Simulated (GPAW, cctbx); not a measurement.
## TiFe: deformation density and structure factors from DFT

Question: by how much does bonding change the X-ray structure factors of TiFe, how firmly does DFT give the change, and what does a routine refinement make of it?

The structure was built from the caesium chloride structure type, with a starting volume within about 10 % of a database entry's, and then relaxed; it need not be the stable form. All numbers below are calculated.

**1. Relax the structure**

The density hangs on the geometry, so cell and atoms are relaxed first, with the symmetry held. The cutoff is set higher than for the density because stress converges slowly with plane waves.

Settings: GPAW 26.7.0, PBE, 570 eV, 6×6×6 k-points, Fermi–Dirac width 0.1 eV, spin-polarised, BFGS to 0.03 eV/Å.

```text
cell
1.0
     2.964730434    0.000000000    0.000000000
     0.000000000    2.964730434    0.000000000
     0.000000000    0.000000000    2.964730434
Ti Fe
1 1
Direct
0.000000000 0.000000000 0.000000000
0.500000000 0.500000000 0.500000000
```

```console
$ OMP_NUM_THREADS=1 mpirun -n 4 gpaw python run.py > gpaw.log
```

```text
BFGS:    0      -16.520137        0.069007
BFGS:    1      -16.520228        0.046822
BFGS:    2      -16.520128        0.001334
cell  2.9602 2.9602 2.9602  90.00 90.00 90.00
volume 25.939 A^3, largest force 0.000 eV/A, largest stress 0.02 GPa
```

After 2 steps the volume has changed by -0.5 % and the energy by 0.000 eV; the largest stress left is 0.02 GPa. It took 33 s on 4 cores of Arm Neoverse N1 (shared host), peak memory 0.71 GiB.

Relaxed structure: Pm-3m (no. 221), a = 2.9602 Å, b = 2.9602 Å, c = 2.9602 Å, α = 90.00°, β = 90.00°, γ = 90.00°.

```
atom  mult.    x    y    z
 Fe1      1  1/2  1/2  1/2
 Ti1      1    0    0    0
```

**2. The all-electron density**

X-rays see the whole electron density, so the PAW density is rebuilt with its core regions. Subtracting spherical free atoms from the same code cancels the cores and leaves the deformation density Δρ, the part due to bonding.

Settings: PBE, 450 eV, 8×8×8 k-points, Fermi–Dirac width 0.1 eV, spin-polarised; primitive cell of 2 atoms.

```console
$ OMP_NUM_THREADS=1 mpirun -n 4 gpaw python run.py > gpaw.log
```

```text
|iter:   1|       0s |  -16.390620 | +0.18 |       |  +3.0077|
|iter:   2|       1s |  -16.140380 | -1.91 | -0.73 |  +2.9018|
|iter:   3|       1s |  -16.064808 | -1.49 | -0.82 |  +2.3782|
...
|iter:  15|       9s |  -16.462448c| -5.56 | -3.92 |  +0.0011|
|iter:  16|      10s |  -16.462449c| -6.62 | -4.40c|  -0.0004|
|iter:  17|      10s |  -16.462448c| -7.78c| -4.71c|  -0.0002|
```

```text
grid (30, 30, 30)  electrons 48.000  moved by bonding 0.558 e
deformation density beyond 0.5 A of the nuclei: max 0.489, min -0.604 e/A^3
atom        x       y       z   Voronoi charge  moment
Fe1    0.5000  0.5000  0.5000     -0.193      -0.00
Ti2    0.0000  0.0000  0.0000      0.193       0.00
mean inner potential of superposed free atoms 27.984 V
total magnetic moment -0.000 muB
```

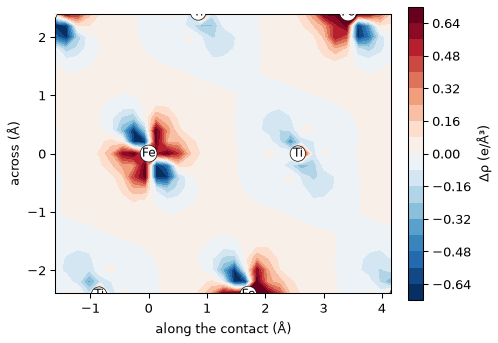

Deformation density in a plane through the shortest contact of the Fe atom at the origin; red gains electrons, blue loses them.

Fe gains most (-0.19 e) and Ti loses most (+0.19 e), as electronegativity suggests. Along the shortest contact from the Fe atom at the map's origin, Fe–Ti at 2.56 Å, Δρ is +0.02 e/Å³ at the midpoint; the highest value on the line, +0.50, lies at the edge of the range, 0.5 Å from Fe, and is an atomic rather than a bond feature: little piles up between the atoms. At the midpoints of other shortest contacts it is +0.03 (Fe–Fe, 2.96 Å) and -0.01 (Ti–Ti, 2.96 Å) e/Å³. Point values carry grid noise of about 0.01 e/Å³. The moments given at the start die out. The run needed 17 iterations, 18 s.

**3. From the density to structure factors**

The Fourier components of Δρ, added to those of the free atoms, give the static X-ray structure factors; the Mott–Bethe relation turns them into the Fourier components V of the potential that fast electrons feel.

```text
static structure factors of the conventional cell: F in electrons, V (Mott-Bethe) in volts
   h  k  l      d  |F| table  |F| free   |F| DFT   change   |V| free  |V| DFT  change %
   0  1  0  2.9602     4.123     4.121     4.296    0.175     0.187    0.458    145.1
   0  1  1  2.0932    33.619    33.468    33.306   -0.161    11.251   11.376      1.1
   1  1  1  1.7091     3.583     3.514     3.499   -0.015     0.251    0.259      3.1
   0  2  0  1.4801    27.828    27.769    27.617   -0.152     7.831    7.890      0.8
   0  2  1  1.3238     3.119     3.075     3.037   -0.039     0.286    0.298      4.2
   1  2  1  1.2085    24.068    24.072    24.095    0.023     6.175    6.169     -0.1
   0  2  2  1.0466    21.445    21.479    21.499    0.020     5.133    5.129     -0.1
   1  2  2  0.9867     2.323     2.309     2.332    0.023     0.291    0.287     -1.4
   0  3  0  0.9867     2.323     2.309     2.183   -0.127     0.291    0.313      7.5
   0  3  1  0.9361    19.544    19.590    19.470   -0.120     4.399    4.418      0.4
```

The largest X-ray change is +0.17 e on 010, 4.2 % of |F|. For electrons V goes as (Z − F)/g², so a change of F counts against Z − F, which is small at low angle and wherever the atoms' terms cancel: |V| of 010 moves by +145.1 % (0.19 to 0.46 V) against +4.2 % in |F|. The last three rows still change by up to 0.13 e, so the effect has not died out in this range. The tabulated Hartree–Fock atoms differ from the free DFT atoms by up to 0.15 e, so the choice of reference atom matters too.

**4. The functional ladder**

The same geometry is run with other functionals, to see whether the bonding signal is larger than the spread between approximations. Free atoms are LDA for LDA and PBE otherwise. Any other changed setting is in the row's label.

```
                    run  ΔF 010 (e)  ΔF 011 (e)  ΔF 020 (e)  q(Fe) (e)  moved (e)   time
                    PBE      +0.175      -0.161      -0.152     -0.193      0.558   18 s
                    LDA      +0.176      -0.149      -0.157     -0.193      0.519   15 s
                 revPBE      +0.177      -0.160      -0.147     -0.195      0.565   17 s
             PBE 300 eV      +0.174      -0.171      -0.155     -0.193      0.572   13 s
             PBE 650 eV      +0.175      -0.161      -0.152     -0.193      0.556   27 s
              PBE 3×3×3      +0.196      -0.164      -0.158     -0.216      0.566  9.5 s
PBE width 1.2 (unsound)      +0.076      -0.071      -0.041     -0.091      0.197   15 s
```

At the base's settings ΔF(010) spans +0.175 to +0.177 e, a spread of 1 % of the PBE value; over the three listed reflections the spread is at most 7 %, so sign and size hold across the functionals. r2SCAN gave no result (not converged). The run marked unsound (smearing far too wide) misses ΔF(010) by 0.099 e. Times are from shared hosts.

**5. What a spherical-atom refinement makes of it**

Routine crystallography fits spherical atoms. To see the bias, intensities are simulated from tabulated atoms plus the DFT change ΔF, so that bonding alone can misfit (894 reflections of the full sphere, merged to the counts below, to 0.5 Å, 1.5 % proportional noise plus counting noise, assumed isotropic U as listed, Δρ smeared by the mean U) and refined with cctbx over different ranges.

```csv
range,data,R1,GooF,U Fe1 (true 0.0059),U Ti1 (true 0.0063),largest shift (Å),"Δρ max, min (e/Å³)"
all data,39,0.0063,2.45,0.0059,0.0062,0.0000,"0.30, -0.46"
"low resolution, d > 0.84",12,0.0060,2.59,0.0061,0.0064,0.0000,"0.11, -0.12"
"high order, d < 0.75",25,0.0072,2.47,0.0057,0.0061,0.0000,"0.19, -0.38"
"occupancies free, d > 0.7",17,0.0061,2.88,0.0060,0.0061,0.0000,"0.15, -0.26"
```

With all data GooF is 2.45, so the misfit of spherical atoms stands above the noise; the top residual peak lies 0.55 Å from Fe and 2.02 Å from Ti. No U is off by more than 3 s.u. at low resolution. Symmetry fixes every coordinate, so the shifts are zero by construction. With Fe1 held at 1 and the scale free, the other occupancies refine to Ti1 0.996(0.003), within three s.u. of full.

**6. Answer**

Bonding moves 0.56 e in the primitive cell of TiFe and changes the structure factors of the conventional cell in the table above by at most 0.17 e (010, 4.2 %), and among reflections above 2 % of the strongest by up to 5.5 % (030). The shortest bond, Fe–Ti, has Δρ = +0.02 e/Å³ at its midpoint. At the base's settings ΔF(010) spans +0.175 to +0.177 e, a spread of 1 % of the PBE value; over the three listed reflections the spread is at most 7 %, so sign and size hold across the functionals. With all data GooF is 2.45, so the misfit of spherical atoms stands above the noise. Limits: static density, frozen cores, no spin–orbit coupling.

[Outputs are excerpts: Python notices, other lines and further rows are left out; steps that failed or that the build refused (PBEsol, TPSS) are not shown.]

[Logs are printed without paths, hosts, clocks, repeated set-up lines and the standing remarks that a program may print on its own settings, such as how far it seeks lower states.]
